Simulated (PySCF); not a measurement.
# RbF (SMILES [F][Rb]) at MP2/def2-TZVP (core potential)

What is the vertical singlet–triplet gap of RbF at MP2/def2-TZVP (core potential)? 

The results are computed with PySCF 2.14.0.

## 1. Starting point

RbF: 2 atoms, total charge 0, spin state singlet. As SMILES, `[F][Rb]`. The shape is that of a PBE0-D4/def2-TZVP optimisation.

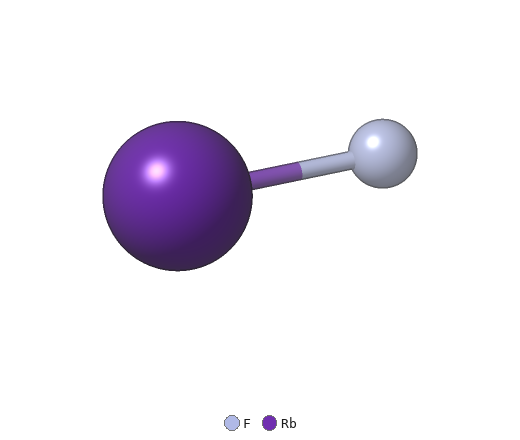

The structure, seen from a chosen angle (fluorine light blue, rubidium purple).

## 2. The energy at MP2/def2-TZVP (core potential)

geometry.xyz

```xyz
2
FRb
F      0.000000     0.000000    -0.070970
Rb     0.000000     0.000000     2.268560
```

calc.py

```python
from pyscf import gto, scf, mp

mol = gto.M(
    atom='geometry.xyz',
    basis='def2-tzvp',
    verbose=3,
    ecp={'Rb': 'def2-svp'},
    max_memory=1860,
    charge=0,
)

calc0 = scf.RHF(mol)
calc0.conv_tol = 1e-10
calc0.kernel()
if not calc0.converged:
    calc0 = calc0.newton().run(calc0.mo_coeff, calc0.mo_occ)

pt = mp.MP2(calc0, frozen=1).run()
e_tot = pt.e_tot
print(f'total energy: {e_tot:.8f} hartree')
```

The run is started by

```sh
$ OMP_NUM_THREADS=1 python calc.py
```

What it wrote:

```text
converged SCF energy = -123.319249316787
E(RMP2) = -123.659234650446  E_corr = -0.339985333659129
E(SCS-RMP2) = -123.648073715407  E_corr = -0.328824398619972
total energy: -123.65923465 hartree
```

Wall time 1.1 s (1 thread of Arm Neoverse V1, shared host); peak memory 0.14 GiB.

## 3. The triplet at the same level

run.py

```python
from pyscf import gto, mp

mol = gto.M(
    atom='F -0.000000 0.000000 -0.070970; Rb 0.000000 -0.000000 2.268560',
    spin=2,
    ecp={'Rb': 'def2-svp'},
    basis='def2-tzvp',
    verbose=3,
    max_memory=1860,
    charge=0,
)

calc0 = mol.UHF()
calc0.conv_tol = 1e-10
calc0.kernel()
if not calc0.converged:
    calc0 = calc0.newton().run(calc0.mo_coeff, calc0.mo_occ)

pt = mp.MP2(calc0, frozen=1).run()
e_tot = pt.e_tot
print('E(%s) = %.9f' % ('MP2', e_tot))
```

The run is started by

```sh
$ OMP_NUM_THREADS=1 python run.py
```

What it wrote:

```text
WARN: HOMO -0.142169603490039 >= LUMO -0.737845222611864

converged SCF energy = -123.187668634984  <S^2> = 2.0043351  2S+1 = 3.0028887
E(UMP2) = -123.458313662132  E_corr = -0.270645027147862
E(SCS-UMP2) = -123.451476987824  E_corr = -0.263808352839855
E(MP2) = -123.458313662
```

It took 1.4 s on 1 thread of Arm Neoverse V1, shared host; peak memory 0.14 GiB.

## 4. Summary of results

Level: MP2/def2-TZVP (core potential), 1 core orbital frozen.

```
                                                           quantity          value
                                              singlet: total energy  -123.65923 Eh
                      singlet: dipole moment (Hartree–Fock density)         9.45 D
                       singlet: HOMO energy (Hartree–Fock orbitals)      -10.90 eV
                       singlet: LUMO energy (Hartree–Fock orbitals)       -0.15 eV
                     singlet: HOMO–LUMO gap (Hartree–Fock orbitals)       10.76 eV
                singlet: correlation energy (1 core orbital frozen)     -340.0 mEh
                                              triplet: total energy  -123.45831 Eh
                      triplet: dipole moment (Hartree–Fock density)         2.56 D
triplet: HOMO energy (Hartree–Fock orbitals) (highest over α and β)       -3.64 eV
 triplet: LUMO energy (Hartree–Fock orbitals) (lowest over α and β)       -0.45 eV
                triplet: correlation energy (1 core orbital frozen)     -270.6 mEh
                         triplet: ⟨S²⟩ of the reference determinant          2.004
                   vertical energy of the triplet above the singlet       5.467 eV
```

In words: At this shape the triplet lies 5.47 eV (528 kJ/mol) above the singlet.
